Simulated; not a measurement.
# Li3B2: a trial structure relaxed, part 2 of 2

Aim: relax Li3B2 from this start, Mg3P2 type (Pn-3m, No. 224), and see where it ends.

DFT PBE, scalar-relativistic, plane waves, PAW. The steps go on from the part before.

## 4. The relaxation (candidate A)

input.yaml reads:

```yaml
crystal:
  lattice:
    - [5.3348336935, 0.0, 0.0]
    - [0.0, 5.3348336935, 0.0]
    - [0.0, 0.0, 5.3348336935]
  atoms:
    - { symbol: Li, position: [0.0, 0.5, 0.5] }
    - { symbol: Li, position: [0.0, 0.5, 0.0] }
    - { symbol: Li, position: [0.5, 0.0, 0.5] }
    - { symbol: Li, position: [0.0, 0.0, 0.5] }
    - { symbol: Li, position: [0.5, 0.0, 0.0] }
    - { symbol: Li, position: [0.5, 0.5, 0.0] }
    - { symbol: B, position: [0.25, 0.25, 0.25] }
    - { symbol: B, position: [0.25, 0.75, 0.75] }
    - { symbol: B, position: [0.75, 0.75, 0.25] }
    - { symbol: B, position: [0.75, 0.25, 0.75] }
basis:
  ecutwfc: 420
kpoints:
  mp_grid: { grid: [8, 8, 8] }
hamiltonian:
  xc: pbe
scf:
  occupations: { method: gaussian, width: 0.1 }
output:
  forces: true
  stress: true
  eigenvalues: true
  write_density: true
  write_potential: true
  elf: true
  volumetric_format: npy
relax:
  adjacent_minimum: "off"
  f_tol: 0.01
  max_steps: 80
  cell: { stress_tol: 0.05 }
```

Command:

```console
$ dft run input.yaml --threads 1 --pin off --max-ram 2560MiB --backend cpu --events-out ev --progress --plain --runs-dir out
```

Output (excerpt; [...] marks lines left out):

```text
Warning: RAYON_NUM_THREADS=1 ignored (pool sized by the plan → 1); use --threads N
[...]
Pseudopotentials: kind: paw
Pseudopotential: Li, paw, valence charge 3, recommended cutoff 420 eV (normal), Li.paw
Pseudopotential: B, paw, valence charge 3, recommended cutoff 420 eV (normal), B.paw
Functional definition: PBE
[...]
Crystal: 10 atoms, lattice volume = 151.832 Å³
Basis set: ecut = 420 eV, 2945 PW (Γ), exchange–correlation on 72×72×72 points (8 copies of the dense FFT grid, shifted against one another)
Bands: 25, of which v1, the nominal top of the filled ones, is band 15 counted from 1 (14 counted from 0)
Symmetry: 48 space group operations
Space group: Pn-3m (ITA 224), of the structure as read, at distance tolerance 5.3e-5 Å
k-points: 35 of 512
[...]
SCF iter   1: F=—  HF=-1839.438173 eV  |F-HF|=—  |Δ(HF+E_count)|=         —  Δρ=1.84e-3  dr2=4.84e-3  ethr=1.77e-3  ⟨swp⟩=10.5  Hψ=5405  notcnv=0
[...]
  F+E_penalty+E_count = -1839.44035090 eV   max|allowed force component| = 3.180e-18 eV/Å   (the final SCF, on the basis selected at the relaxed cell)
  cell:  # Å, volume = 151.8318 Å³
    - [5.3348336935, 0.0, 0.0]
    - [0.0, 5.3348336935, 0.0]
    - [0.0, 0.0, 5.3348336935]
  atoms:
    - { symbol: Li, position: [0.0, 0.49999999999999994, 0.49999999999999994] }
    - { symbol: Li, position: [0.0, 0.49999999999999994, 0.0] }
    - { symbol: Li, position: [0.49999999999999994, 0.0, 0.49999999999999994] }
    - { symbol: Li, position: [0.0, 0.0, 0.49999999999999994] }
    - { symbol: Li, position: [0.49999999999999994, 0.0, 0.0] }
    - { symbol: Li, position: [0.49999999999999994, 0.49999999999999994, 0.0] }
    - { symbol: B, position: [0.24999999999999997, 0.24999999999999997, 0.24999999999999997] }
    - { symbol: B, position: [0.24999999999999997, 0.7499999999999999, 0.7499999999999999] }
    - { symbol: B, position: [0.7499999999999999, 0.7499999999999999, 0.24999999999999997] }
    - { symbol: B, position: [0.7499999999999999, 0.24999999999999997, 0.7499999999999999] }
```

Run time: 15 s. Hardware: 1 thread of Intel Xeon 6975P-C (Granite Rapids), shared host; peak memory 0.46 GiB.

Step by step:

```
step  energy from step 1 (eV/cell)  largest force component (eV/Å)  pressure (GPa)  volume (Å³)
   1                        0.0000                          0.0000           -0.02       151.83
   2                        0.0000                          0.0000           -0.02       151.83
```

Step 1 is the start. Step 2 repeats the geometry before it on a plane-wave basis chosen anew for that cell, so its energy need not be comparable with the rows above.

|  | before | after | change |
| --- | --- | --- | --- |
| a (Å) | 5.335 | 5.335 | 0.0 % |
| b (Å) | 5.335 | 5.335 | 0.0 % |
| c (Å) | 5.335 | 5.335 | 0.0 % |
| volume (Å³/atom) | 15.18 | 15.18 | 0.0 % |
| shortest distance (Å) | 2.310 | 2.310 | 0.0 % |
| space group (0.01 Å) | Pn-3m | Pn-3m | same |

The run keeps the 48 symmetry operations of the start, so it could not have lowered the symmetry.

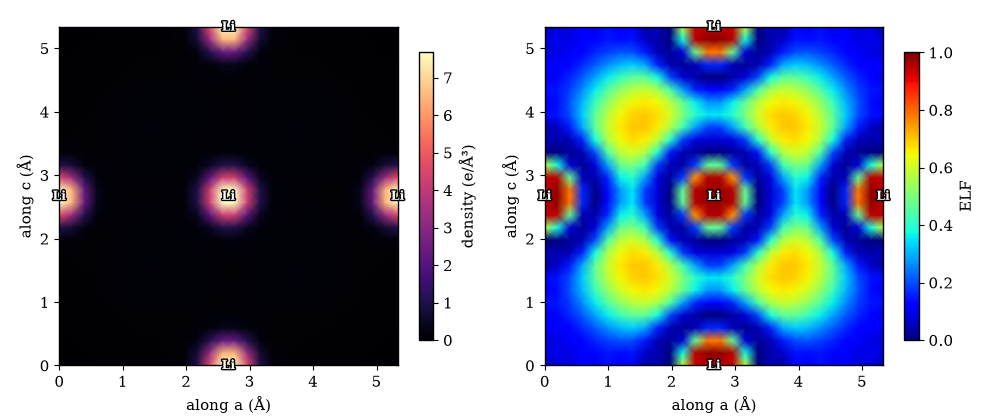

Density (left) and ELF (right) in a lattice plane of the grid's cell (edges 5.33 and 5.33 Å, at 0.000 of the third edge), which holds Li. Only atoms in the plane are labelled; the density scale stops at 7.67 e/Å³. Both are smooth fields of the valence electrons: close to the nuclei they are not physical.

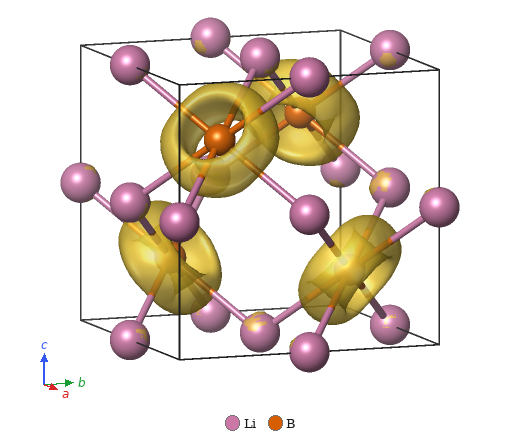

Surface of ELF = 0.84, drawn in one cell.

Maxima of ELF outside the ion cores: 0.90 on the B–Li line, 0.9 Å from B.

## 5. A run with other settings

input.yaml, as its differences from that of step 4:

```diff
@@ -23,15 +23,7 @@
 scf:
-  occupations: { method: gaussian, width: 0.1 }
+  occupations: { method: fermi_dirac, width: 5.0 }
+  max_iter: 50
 output:
   forces: true
+  eigenvalues: true
   stress: true
-  eigenvalues: true
-  write_density: true
-  write_potential: true
-  elf: true
-  volumetric_format: npy
-relax:
-  adjacent_minimum: "off"
-  f_tol: 0.01
-  max_steps: 80
-  cell: { stress_tol: 0.05 }
```

Command:

```console
$ dft run input.yaml --threads 1 --pin off --max-ram 2560MiB --backend cpu --events-out ev --progress --plain --runs-dir out
```

Output (excerpt; [...] marks lines left out):

```text
Warning: RAYON_NUM_THREADS=1 ignored (pool sized by the plan → 1); use --threads N
band count auto-derived: 238 (N_el = 30.0; filled up to band 15; 25 by the electrons, moments and atoms)
[...]
Pseudopotentials: kind: paw
Pseudopotential: Li, paw, valence charge 3, recommended cutoff 420 eV (normal), Li.paw
Pseudopotential: B, paw, valence charge 3, recommended cutoff 420 eV (normal), B.paw
Functional definition: PBE
[...]
Crystal: 10 atoms, lattice volume = 151.832 Å³
Basis set: ecut = 420 eV, 2945 PW (Γ), exchange–correlation on 72×72×72 points (8 copies of the dense FFT grid, shifted against one another)
Bands: 238, of which v1, the nominal top of the filled ones, is band 15 counted from 1 (14 counted from 0)
Symmetry: 48 space group operations
Space group: Pn-3m (ITA 224), of the structure as read, at distance tolerance 5.3e-5 Å
k-points: 35 of 512
[...]
SCF converged after 8 iterations
Free energy (F): -1951.334944 eV
[...]
E sigma→0 (E₀):  -1858.677271 eV
Entropy (-TS):   -185.315347 eV (-18531.535 meV/atom)
Fermi energy:    -1.461631 eV
[...]
--- Forces (eV/Å), atoms counted from 1 ---
  atom   1  Li     0.00000000     0.00000000     0.00000000
  atom   2  Li     0.00000000     0.00000000     0.00000000
  atom   3  Li     0.00000000     0.00000000    -0.00000000
  atom   4  Li     0.00000000    -0.00000000     0.00000000
  atom   5  Li     0.00000000     0.00000000    -0.00000000
  atom   6  Li     0.00000000     0.00000000     0.00000000
  atom   7  B      0.00000000    -0.00000000     0.00000000
  atom   8  B      0.00000000    -0.00000000    -0.00000000
[...]
--- Stress (GPa, compression-positive) ---
       42.316439       0.000000      -0.000000
        0.000000      42.316439      -0.000000
        0.000000      -0.000000      42.316439
  P = ⅓ Tr σ = 42.3164 GPa (423.164 kbar)
--- Band table (eV; the first three rows and the last of 35) ---
[...]
```

Run time: 32 s. Hardware: 1 thread of Intel Xeon 6975P-C (Granite Rapids), shared host; peak memory 1.1 GiB.

## 6. Checking the result

The program finished normally. It gives a pressure of 42 GPa, far from the sound run.

In the input, scf.occupations.method is fermi_dirac; scf.occupations.width is 5.0. Occupations are smeared over electronvolts, wider than many features of the bands. A Fermi-Dirac width of 5 eV is an electron temperature of 58000 K.

The way back: set scf.occupations.method to gaussian and scf.occupations.width to 0.1.

| run | ending | energy change | pressure (GPa) | gap (eV) | force (eV/Å) | cycles | time |
| --- | --- | --- | --- | --- | --- | --- | --- |
| step 4 | converged | 0 | 0.0 | 0.00 | 0.00 | - | 15 s |
| altered | converged | -1.93 eV/atom (σ→0) | 42.3 | 0.00 | 0.00 | 8 | 32 s |

Changing the smearing moves the energy by -1.93 eV/atom (σ→0 values), and the pressure goes from 0.0 to 42.3 GPa.

## 7. Results

The summary covers parts 1 to 2.

Formation energies count from the elements, computed with the same settings in runs not shown here.

Rows marked E are candidates relaxed earlier by the same steps.

```
candidate                                  start  space group at the end  atoms  volume (Å³/atom)  energy above the lowest (meV/atom)  gap on the mesh (eV)  formation energy (eV/atom)
       E2                     from a rattle test                  I4/mmm      5              9.18                                 0.0                  0.00                      +0.508
       E1  anti-tetradymite type (R-3m, No. 166)                    R-3m      5              9.56                               269.4                  0.00                      +0.777
        A            Mg3P2 type (Pn-3m, No. 224)                   Pn-3m     10             15.18                               727.0                  0.00                      +1.235
```

What this shows: The lowest is E2, in I4/mmm; E1 follows 269 meV/atom higher. Other structures, not tried here, may lie lower. The lowest formation energy here, +0.51 eV/atom, is positive, so the elements lie lower than the structures tried; another structure of the compound can lie lower.
